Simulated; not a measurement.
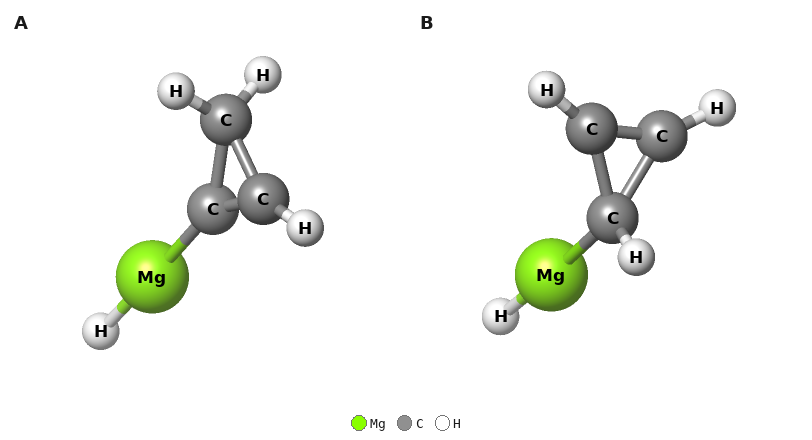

2 stationary structures of one formula. Geometries: PBE0-D4/def2-TZVP. Electronic energies: PBE0-D4/def2-TZVP, without zero-point energy. No frequency run is at hand to confirm each as a minimum. Each is one conformer, not always the lowest.

Question: Which structure is the most stable?

Answer: A is lowest (Cs); B lies 79.2 kJ/mol above it (Cs).

Give E(B) − E(A) in kJ/mol at these levels too: RHF-CCSD(T) (frozen core)/def2-TZVPP; PBE0-D4/def2-TZVP; B3LYP-D4/def2-TZVPP; ωB97M-V/def2-TZVPP; PBE-D4/def2-TZVPP; PBE0-D4/def2-TZVPP; r2SCAN-D4/def2-TZVPP.

| level | E(B) − E(A) (kJ/mol) |
| --- | --- |
| RHF-CCSD(T) (frozen core)/def2-TZVPP | +81.3 |
| PBE0-D4/def2-TZVP | +79.2 |
| B3LYP-D4/def2-TZVPP | +79.0 |
| ωB97M-V/def2-TZVPP | +79.8 |
| PBE-D4/def2-TZVPP | +74.4 |
| PBE0-D4/def2-TZVPP | +79.1 |
| r2SCAN-D4/def2-TZVPP | +82.8 |

Timing: 14 timed runs behind this (inputs of 8 atoms) took 1.9 to 66 s of wall time each (median 4.1 s), on 2 threads of Arm Neoverse V2. The hosts were shared with other jobs. The program was a development build.
